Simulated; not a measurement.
# Li2O (111) on ZrC(111): work function and capacitance, part 2 of 4

Aim: how a film of Li2O (111) changes the work function of ZrC(111), and how thick it looks to a field.

Plane-wave DFT, PBEsol, built-in PAW (the session's first sound run).

So far, work function, upper face (eV): step 2 (the bare metal) 4.50.

## (3) Film on the metal, relaxed, 10 atoms, units 1

System of this step: 1 unit of Li2O (111) on ZrC(111). The cell holds 10 atoms: 4 Zr, 3 C, 2 Li and 1 O. Its edges and angles: a = 3.267 Å, b = 3.267 Å, c = 30.132 Å, α = 90.0°, β = 90.0°, γ = 120.0°. Regions: metal, 7 atoms (4 Zr and 3 C); film, 3 atoms (2 Li and 1 O). Vacuum lies along c.

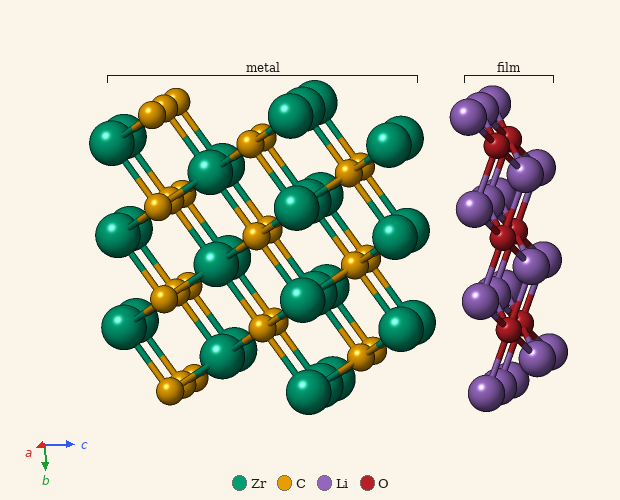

The cell of this step (zirconium teal, carbon orange, lithium purple, oxygen red). Bonds to atoms that aren't drawn are left out. 2×3×1 cells are drawn. Some periodic images of atoms are drawn too.

The structure is relaxed first, because levels and dipoles at a surface follow the positions of the outer atoms.

input.yaml reads:

```yaml
crystal:
  lattice:
    - [3.26683333, 0.0, 0.0]
    - [-1.63341666, 2.82916065, 0.0]
    - [0.0, 0.0, 30.1320947321]
  atoms:
    - { symbol: Zr, position: [0.66666667, 0.33333333, 0.2986848435] }
    - { symbol: C, position: [0.0, 0.0, 0.3443350364] }
    - { symbol: Zr, position: [0.33333333, 0.66666667, 0.3899852292] }
    - { symbol: C, position: [0.66666667, 0.33333333, 0.435635422] }
    - { symbol: Zr, position: [0.0, 0.0, 0.4812856149] }
    - { symbol: C, position: [0.33333333, 0.66666667, 0.5269358077] }
    - { symbol: Zr, position: [0.66666667, 0.33333333, 0.5725860005] }
    - { symbol: Li, position: [3.3e-09, 0.9999999967, 0.6570540743] }
    - { symbol: O, position: [0.6666666633, 0.3333333367, 0.6791846154] }
    - { symbol: Li, position: [0.3333333333, 0.6666666667, 0.7013151565] }
kpoints:
  mp_grid: { grid: [12, 12, 1] }
hamiltonian:
  xc: pbesol
scf:
  occupations: { method: fermi_dirac, width: 0.1 }
  convergence: { dr2_threshold: 1.0e-09 }
efield:
  axis: 3
  dipole_correction: true
  ramp_position: 0.97
  ramp_width: 0.06
relax:
  f_tol: 0.01
  max_steps: 90
  constraints: [{ sites: [0, 1, 2] }]
output:
  write_potential: true
  write_density: true
  volumetric_format: npy
```

Launch:

```sh
$ dft run input.yaml --threads 4 --pin off --max-ram 6144MiB --backend cpu --events-out ev --progress --plain --runs-dir out
```

Numbers of over 12 decimals in the logs are rounded to 6 here.

What it wrote:

```text
[...]
Crystal: 10 atoms, lattice volume = 278.493 Å³
Basis set: ecut = 420 eV, 5537 PW (Γ), exchange–correlation on 48×48×432 points (8 copies of the dense FFT grid, shifted against one another)
Bands: 46, of which v1, the nominal top of the filled ones, is band 36 counted from 1 (35 counted from 0)
Symmetry: 6 space group operations
[...]
k-points: 19 of 144 (time reversal used)
[...]
SCF iter   1: F=—  HF=-18227.605711 eV  |F-HF|=—  |Δ(HF+E_count)|=         —  Δρ=6.79e-3  dr2=8.87e-1  ethr=1.77e-3  p=0.106 e·Å  D=6.86e-2 V/Å  ΔV_dip=-2.07 eV  dr2_dipole=2.03e-2  V_vac-E_F(+/−)=2.65/4.72 eV  ⟨swp⟩=9.6  Hψ=4147  notcnv=0  defer=1
[...]
SCF iter  12: F=-18227.544750 eV  HF=-18227.544750 eV  |F-HF|=2.18e-11  |Δ(HF+E_count)|=   1.07e-9  Δρ=2.57e-7  dr2=4.12e-10  ethr=1.39e-12  p=0.116 e·Å  D=7.54e-2 V/Å  ΔV_dip=-2.27 eV  dr2_dipole=1.28e-14  V_vac-E_F(+/−)=2.13/4.40 eV  ⟨swp⟩=8.6  Hψ=5268  notcnv=0
SCF 1 converged in 12 iterations: F = -18227.544750 eV  dr2 = 4.12e-10
[...]
relax step   1: F+E_penalty+E_count = -18227.54475000 eV  Δ(F+E_penalty+E_count) = +0.000e0 eV  max|allowed force component| = 1.523e0 eV/Å  Δτ_max = 0.0000 Å  (12 SCF iters, accepted)
[...]
SCF iter  13: F=-18227.741623 eV  HF=-18227.741623 eV  |F-HF|=1.03e-9  |Δ(HF+E_count)|=   1.13e-8  Δρ=1.90e-7  dr2=1.88e-10  ethr=1.39e-12  p=0.100 e·Å  D=6.50e-2 V/Å  ΔV_dip=-1.96 eV  dr2_dipole=3.75e-11  V_vac-E_F(+/−)=2.44/4.40 eV  ⟨swp⟩=8.5  Hψ=4978  notcnv=0
SCF 2 converged in 13 iterations: F = -18227.741623 eV  dr2 = 1.88e-10
relax step   2: F+E_penalty+E_count = -18227.74162321 eV  Δ(F+E_penalty+E_count) = -1.969e-1 eV  max|allowed force component| = 1.009e0 eV/Å  Δτ_max = 0.1947 Å  (13 SCF iters, accepted)
[...]
SCF iter  13: F=-18227.800727 eV  HF=-18227.800727 eV  |F-HF|=1.12e-9  |Δ(HF+E_count)|=   1.22e-8  Δρ=2.56e-7  dr2=4.58e-10  ethr=1.39e-12  p=0.111 e·Å  D=7.22e-2 V/Å  ΔV_dip=-2.18 eV  dr2_dipole=2.48e-11  V_vac-E_F(+/−)=2.23/4.40 eV  ⟨swp⟩=8.8  Hψ=5115  notcnv=0
SCF 3 converged in 13 iterations: F = -18227.800727 eV  dr2 = 4.58e-10
relax step   3: F+E_penalty+E_count = -18227.80072664 eV  Δ(F+E_penalty+E_count) = -5.910e-2 eV  max|allowed force component| = 4.119e-1 eV/Å  Δτ_max = 0.1946 Å  (13 SCF iters, accepted)
[...]
relax step   4: F+E_penalty+E_count = -18227.85190099 eV  Δ(F+E_penalty+E_count) = -5.117e-2 eV  max|allowed force component| = 2.861e-1 eV/Å  Δτ_max = 0.1928 Å  (14 SCF iters, accepted)
[...]
relax step   5: F+E_penalty+E_count = -18227.89889203 eV  Δ(F+E_penalty+E_count) = -4.699e-2 eV  max|allowed force component| = 2.902e-1 eV/Å  Δτ_max = 0.1941 Å  (16 SCF iters, accepted)
[...]
relax step   6: F+E_penalty+E_count = -18227.93728483 eV  Δ(F+E_penalty+E_count) = -3.839e-2 eV  max|allowed force component| = 1.656e-1 eV/Å  Δτ_max = 0.1917 Å  (17 SCF iters, accepted)
[...]
relax step   7: F+E_penalty+E_count = -18227.95356648 eV  Δ(F+E_penalty+E_count) = -1.628e-2 eV  max|allowed force component| = 1.702e-1 eV/Å  Δτ_max = 0.1944 Å  (15 SCF iters, accepted)
[...]
relax step   8: F+E_penalty+E_count = -18227.95595661 eV  Δ(F+E_penalty+E_count) = -2.390e-3 eV  max|allowed force component| = 8.878e-2 eV/Å  Δτ_max = 0.0304 Å  (12 SCF iters, accepted)
[...]
relax step   9: F+E_penalty+E_count = -18227.95656588 eV  Δ(F+E_penalty+E_count) = -6.093e-4 eV  max|allowed force component| = 1.427e-2 eV/Å  Δτ_max = 0.0106 Å  (11 SCF iters, accepted)
SCF iter   1: F=—  HF=-18227.956587 eV  |F-HF|=—  |Δ(HF+E_count)|=         —  Δρ=9.64e-5  dr2=1.23e-4  ethr=7.97e-6  p=0.074 e·Å  D=4.81e-2 V/Å  ΔV_dip=-1.45 eV  dr2_dipole=2.36e-5  V_vac-E_F(+/−)=2.94/4.39 eV  ⟨swp⟩=1.3  Hψ=1183  notcnv=0  defer=8
[...]
SCF iter   9: F=-18227.956587 eV  HF=-18227.956587 eV  |F-HF|=4.37e-10  |Δ(HF+E_count)|=  2.33e-10  Δρ=1.77e-7  dr2=4.73e-10  ethr=1.39e-12  p=0.074 e·Å  D=4.80e-2 V/Å  ΔV_dip=-1.45 eV  dr2_dipole=9.47e-11  V_vac-E_F(+/−)=2.94/4.39 eV  ⟨swp⟩=7.3  Hψ=5387  notcnv=0
SCF 10 converged in 9 iterations: F = -18227.956587 eV  dr2 = 4.73e-10
relax step  10: F+E_penalty+E_count = -18227.95658695 eV  Δ(F+E_penalty+E_count) = -2.107e-5 eV  max|allowed force component| = 2.432e-3 eV/Å  Δτ_max = 0.0016 Å  (9 SCF iters, accepted)
NSCF: frozen V_eff on 19 k-points
[...]
SCF converged after 9 iterations
Free energy (F): -18227.956587 eV
[...]
Internal energy: -18227.764533 eV  (E = F + TS)
E sigma→0 (E₀):  -18227.860560 eV
Entropy (-TS):   -0.192054 eV (-19.205 meV/atom)
Fermi energy:    4.086808 eV
Dipole field:    D = 0.047978 V/Å  (p = 0.073840 e·Å, saw-weighted, corrected)
Work function:   Φ+ = 2.9429 eV   Φ− = 4.3885 eV
[...]
--- Forces (eV/Å), atoms counted from 1 ---
  atom   1  Zr     0.00000000     0.00000000     2.18663862
  atom   2  C     -0.00000000    -0.00000000    -1.69270815
  atom   3  Zr    -0.00000000    -0.00000000    -0.49419762
  atom   4  C      0.00000000    -0.00000000     0.00033147
  atom   5  Zr    -0.00000000     0.00000000     0.00094622
  atom   6  C      0.00000000    -0.00000000    -0.00243153
  atom   7  Zr     0.00000000     0.00000000     0.00136155
  atom   8  Li     0.00000000     0.00000000     0.00048389
  atom   9  O      0.00000000     0.00000000    -0.00011005
  atom  10  Li     0.00000000    -0.00000000    -0.00030470
  max |Σ_I F_I| component: 9.70e-6 eV/Å
--- Band table (eV; the first three rows and the last of 19) ---
  k-point 0: bands = [... 32 lower, 3.0567, 3.0567, 3.5411, 3.6633, 4.3913, 5.0439, 5.0439, 5.7122, ... 6 higher]
  k-point 1: bands = [... 32 lower, 2.6301, 3.0002, 3.5793, 3.7764, 4.4231, 4.6858, 5.1854, 5.2844, ... 6 higher]
  k-point 2: bands = [... 32 lower, 2.1157, 2.8625, 3.4908, 3.9484, 4.0981, 4.4413, 4.8654, 5.5486, ... 6 higher]
  k-point 18: bands = [... 32 lower, 1.4725, 1.6776, 3.6900, 4.0695, 4.3484, 4.6086, 6.5632, 6.9094, ... 6 higher]
--- Relaxed structure (10 steps of the walk, 10 accepted, 0 SCFs on fresh bases) ---
  F+E_penalty+E_count = -18227.95658695 eV   max|allowed force component| = 2.432e-3 eV/Å
  atoms:
    - { symbol: Zr, position: [0.666667, 0.333333, 0.2986848435] }
    - { symbol: C, position: [-2.2054042888668706e-17, -2.5905203863114706e-17, 0.3443350364] }
    - { symbol: Zr, position: [0.333333, 0.666667, 0.3899852292] }
    - { symbol: C, position: [0.666667, 0.333333, 0.435027] }
    - { symbol: Zr, position: [-2.5078339571285097e-17, -2.7417352204422108e-17, 0.477449] }
    - { symbol: C, position: [0.333333, 0.666667, 0.527118] }
    - { symbol: Zr, position: [0.666667, 0.333333, 0.565334] }
    - { symbol: Li, position: [-1.1102230246251565e-16, 1.0, 0.633853] }
    - { symbol: O, position: [0.666667, 0.333333, 0.645823] }
    - { symbol: Li, position: [0.333333, 0.666667, 0.673565] }
```

Run time: 81 s. Hardware: 4 threads of Arm Neoverse V1, shared host; peak memory 0.71 GiB; 5.3 min of CPU time.

Step by step:

```
step  energy less that of the first step (eV)  largest force component (eV/Å)
   1                                   0.0000                          1.5226
   2                                  -0.1969                          1.0094
   3                                  -0.2560                          0.4119
   4                                  -0.3072                          0.2861
   5                                  -0.3541                          0.2902
   6                                  -0.3925                          0.1656
   7                                  -0.4088                          0.1702
   8                                  -0.4112                          0.0888
   9                                  -0.4118                          0.0143
  10                                  -0.4118                          0.0024
```

Forces are held to the 6 operations that the run works with; a distortion that breaks them can't arise in this run.

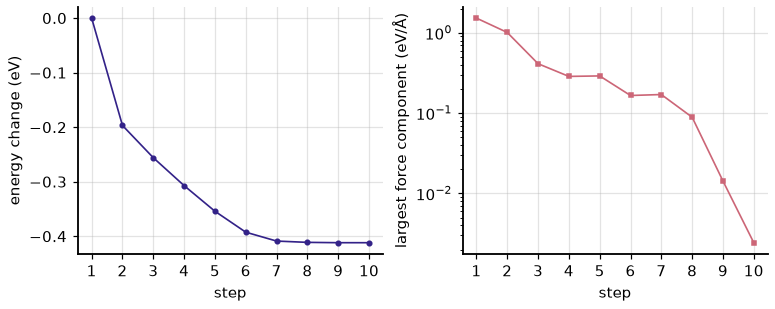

Energy and largest force along the relaxation.

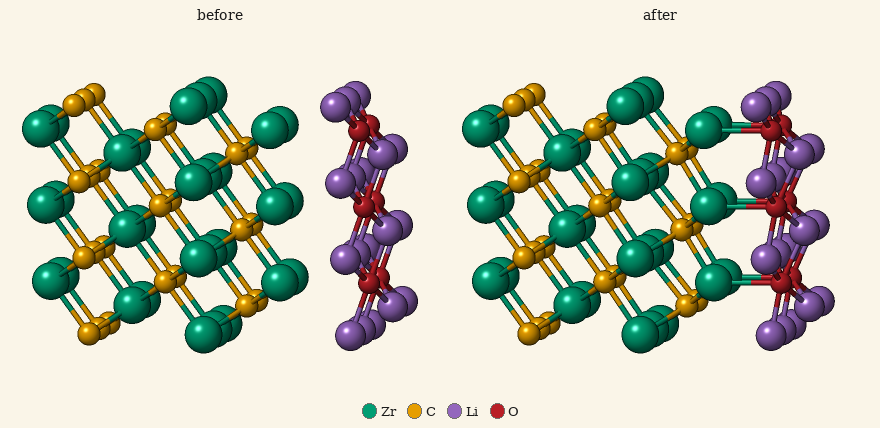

Before and after, at one scale. Bonds to atoms that aren't drawn are left out.

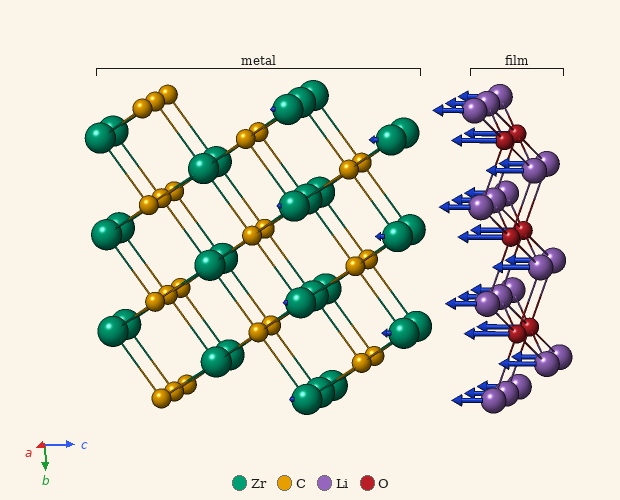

Displacements in the relaxation, exaggerated; the longest in the cell stands for 1.01 Å. Bonds to atoms that aren't drawn are left out. 2×3×1 cells are drawn. Some periodic images of atoms are drawn too.

The atoms that moved most (Å):

```
atom     dx     dy      dz  length
  O9  0.000  0.000  -1.005   1.005
Li10  0.000  0.000  -0.836   0.836
 Li8  0.000  0.000  -0.699   0.699
 Zr7  0.000  0.000  -0.219   0.219
 Zr5  0.000  0.000  -0.116   0.116
  C4  0.000  0.000  -0.018   0.018
  C6  0.000  0.000   0.005   0.005
```

Numbers from this step:

```yaml
energy_at_zero_smearing: -18227.8606 eV
work_function_upper_face: 2.943 eV
work_function_lower_face: 4.389 eV
dipole_along_the_normal: 0.07384 e·Å
step_between_the_vacuum_levels: -1.446 eV
```

Running mean over 2.751 and then 2.667 Å of the planar mean; the ramp of the sawtooth is left out. The electron's electrostatic potential energy less the Fermi level by z:

```
z (Å)  electron's electrostatic potential energy less the Fermi level (eV)
  5.0                                                                 4.26
  7.5                                                                -1.66
 10.0                                                                -9.53
 12.5                                                                -10.1
 15.0                                                                -10.1
 17.5                                                                -8.58
 20.0                                                                -3.88
 22.5                                                                 1.72
 25.0                                                                 2.91
```

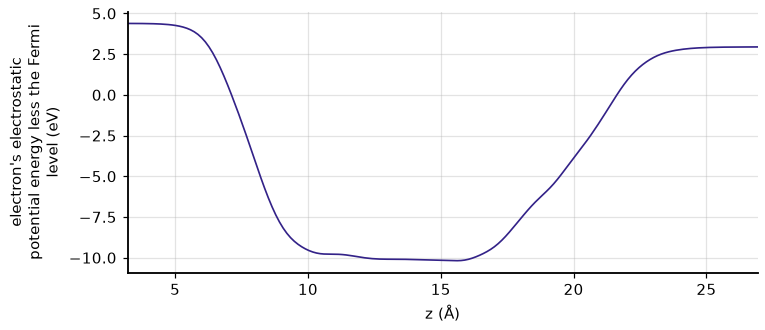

Electron's electrostatic potential energy less the Fermi level, plotted against z.

The relaxation took 10 steps and lowered the energy by 0.41 eV; the largest force on the free atoms ends at 0.0024 eV/Å.

The work function is now 2.94 eV, -1.55 eV from the bare metal.

## (4) Atoms held, 10 atoms, units 1, field 0.1 V/Å

A sawtooth potential applies the field, turning back in the middle of the vacuum. With the dipole correction the typed value is the field outside the slab. The induced dipole is small, so the SCF threshold is tight.

input.yaml reads:

```yaml
crystal:
  lattice:
    - [3.2668333279, -2.9e-09, 0.0]
    - [-1.6334166614, 2.8291606533, 0.0]
    - [0.0, 0.0, 30.1320947321]
  atoms:
    - { symbol: Zr, position: [0.6666666667, 0.3333333333, 0.2986848435] }
    - { symbol: C, position: [0.0, 0.0, 0.3443350364] }
    - { symbol: Zr, position: [0.3333333333, 0.6666666667, 0.3899852292] }
    - { symbol: C, position: [0.6666666667, 0.3333333333, 0.4350269282] }
    - { symbol: Zr, position: [0.0, 0.0, 0.4774491281] }
    - { symbol: C, position: [0.3333333333, 0.6666666667, 0.5271182247] }
    - { symbol: Zr, position: [0.6666666667, 0.3333333333, 0.5653338873] }
    - { symbol: Li, position: [0.0, 1.0, 0.6338529586] }
    - { symbol: O, position: [0.6666666667, 0.3333333333, 0.6458226907] }
    - { symbol: Li, position: [0.3333333333, 0.6666666667, 0.6735654766] }
kpoints:
  mp_grid: { grid: [12, 12, 1] }
hamiltonian:
  xc: pbesol
scf:
  occupations: { method: fermi_dirac, width: 0.1 }
  convergence: { dr2_threshold: 1.0e-10 }
efield:
  axis: 3
  dipole_correction: true
  ramp_position: 0.97
  ramp_width: 0.06
  amplitude: 0.1
output:
  write_potential: true
  write_density: true
  volumetric_format: npy
```

What it wrote:

```text
[...]
Crystal: 10 atoms, lattice volume = 278.493 Å³
Basis set: ecut = 420 eV, 5537 PW (Γ)
Bands: 46, of which v1, the nominal top of the filled ones, is band 36 counted from 1 (35 counted from 0)
Symmetry: 6 space group operations
[...]
k-points: 19 of 144 (time reversal used)
[...]
SCF iter   1: F=—  HF=-18240.732674 eV  |F-HF|=—  |Δ(HF+E_count)|=         —  Δρ=9.05e-2  dr2=1.39e2  ethr=3.10e-3  p=0.075 e·Å  D=4.88e-2 V/Å  ΔV_dip=-1.47 eV  dr2_dipole=3.19e1  V_vac-E_F(+/−)=9.53/8.24 eV  ⟨swp⟩=11.2  Hψ=4817  notcnv=0  defer=6
[...]
SCF iter  29: F=-18227.968254 eV  HF=-18227.968254 eV  |F-HF|=1.09e-10  |Δ(HF+E_count)|=  5.09e-11  Δρ=5.27e-8  dr2=1.58e-11  ethr=1.00e-12  p=0.158 e·Å  D=1.03e-1 V/Å  ΔV_dip=-3.10 eV  dr2_dipole=2.89e-15  V_vac-E_F(+/−)=3.48/3.82 eV  ⟨swp⟩=16.4  Hψ=3705  notcnv=0
SCF 1 converged in 29 iterations: F = -18227.968254 eV  dr2 = 1.58e-11
[...]
SCF converged after 29 iterations
Free energy (F): -18227.968254 eV
[...]
Internal energy: -18227.776250 eV  (E = F + TS)
E sigma→0 (E₀):  -18227.872252 eV
Entropy (-TS):   -0.192004 eV (-19.200 meV/atom)
Fermi energy:    4.079882 eV
Dipole field:    D = 0.102940 V/Å  (p = 0.158429 e·Å, saw-weighted, corrected)
Work function:   not extracted (applied field tilts the vacuum); planar V_es + V_field profile in the machine report
[...]
--- Band table (eV; the first three rows and the last of 19) ---
  k-point 0: bands = [... 32 lower, 3.0501, 3.0501, 3.5204, 3.6693, 4.3822, 5.0372, 5.0372, 5.7177, ... 6 higher]
  k-point 1: bands = [... 32 lower, 2.6230, 2.9936, 3.5589, 3.7846, 4.4134, 4.6791, 5.1787, 5.2789, ... 6 higher]
  k-point 2: bands = [... 32 lower, 2.1090, 2.8558, 3.4765, 3.9389, 4.1029, 4.4383, 4.8553, 5.5382, ... 6 higher]
  k-point 18: bands = [... 32 lower, 1.4659, 1.6705, 3.6833, 4.0630, 4.3418, 4.6011, 6.5565, 6.8998, ... 6 higher]
```

It took 26 s on 4 threads; peak memory 0.72 GiB; 1.7 min of CPU time.

Reading the cycles: dr2 is the Hartree energy of the density residual (eV), the measure of convergence; HF is the Harris–Foulkes estimate of the energy, which meets the free energy F at convergence.

Numbers from this step:

```
energy at zero smearing : -18227.8723 eV
dipole along the normal : 0.1584 e·Å
```

The dipole is 0.158 e·Å.

## (5) Single point, 10 atoms, units 1, field -0.1 V/Å

Edit input.yaml of step 4 so:

```diff
@@ -28,3 +28,3 @@
   ramp_width: 0.06
-  amplitude: 0.1
+  amplitude: -0.1
 output:
```

What it wrote:

```text
[...]
Crystal: 10 atoms, lattice volume = 278.493 Å³
Basis set: ecut = 420 eV, 5537 PW (Γ)
Bands: 46, of which v1, the nominal top of the filled ones, is band 36 counted from 1 (35 counted from 0)
Symmetry: 6 space group operations
[...]
k-points: 19 of 144 (time reversal used)
[...]
SCF iter   1: F=—  HF=-18240.750165 eV  |F-HF|=—  |Δ(HF+E_count)|=         —  Δρ=9.04e-2  dr2=1.38e2  ethr=3.10e-3  p=-0.075 e·Å  D=-4.89e-2 V/Å  ΔV_dip=1.47 eV  dr2_dipole=3.12e1  V_vac-E_F(+/−)=8.20/9.44 eV  ⟨swp⟩=11.2  Hψ=4818  notcnv=0  defer=5
[...]
SCF iter  31: F=-18227.953497 eV  HF=-18227.953497 eV  |F-HF|=9.82e-11  |Δ(HF+E_count)|=  9.46e-11  Δρ=5.17e-8  dr2=3.69e-11  ethr=1.00e-12  p=-0.011 e·Å  D=-7.21e-3 V/Å  ΔV_dip=0.22 eV  dr2_dipole=9.99e-12  V_vac-E_F(+/−)=2.41/4.91 eV  ⟨swp⟩=15.2  Hψ=3594  notcnv=0
SCF 1 converged in 31 iterations: F = -18227.953497 eV  dr2 = 3.69e-11
[...]
SCF converged after 31 iterations
Free energy (F): -18227.953497 eV
[...]
Internal energy: -18227.761404 eV  (E = F + TS)
E sigma→0 (E₀):  -18227.857451 eV
Entropy (-TS):   -0.192093 eV (-19.209 meV/atom)
Fermi energy:    4.090810 eV
Dipole field:    D = -0.007202 V/Å  (p = -0.011085 e·Å, saw-weighted, corrected)
Work function:   not extracted (applied field tilts the vacuum); planar V_es + V_field profile in the machine report
[...]
--- Band table (eV; the first three rows and the last of 19) ---
  k-point 0: bands = [... 32 lower, 3.0604, 3.0604, 3.5570, 3.6566, 4.3975, 5.0477, 5.0477, 5.6981, ... 6 higher]
  k-point 1: bands = [... 32 lower, 2.6343, 3.0039, 3.5965, 3.7658, 4.4300, 4.6895, 5.1891, 5.2866, ... 6 higher]
  k-point 2: bands = [... 32 lower, 2.1195, 2.8663, 3.5021, 3.9550, 4.0904, 4.4417, 4.8725, 5.5560, ... 6 higher]
  k-point 18: bands = [... 32 lower, 1.4762, 1.6817, 3.6939, 4.0731, 4.3520, 4.6132, 6.5670, 6.9162, ... 6 higher]
```

Wall time 28 s (4 threads); peak memory 0.72 GiB; 1.8 min of CPU time.

This step gave:

```
energy at zero smearing : -18227.8575 eV
dipole along the normal : -0.01108 e·Å
```

The dipole is -0.0111 e·Å.

(Part 2 of 4 ends here.)

[Logs are printed without paths, hosts, clocks, repeated set-up lines and the standing remarks that a program may print on its own settings, such as how far it seeks lower states.]

[Hosts, paths, dates, database ids (printed as entryN), source tags and the programs' standing remarks are cut or masked in the printed files.]

[Maps of the electrostatic potential energy from the program leave out the sawtooth potential of an applied field or a dipole correction, so their vacuum need not be flat; planar profiles and work functions include it.]
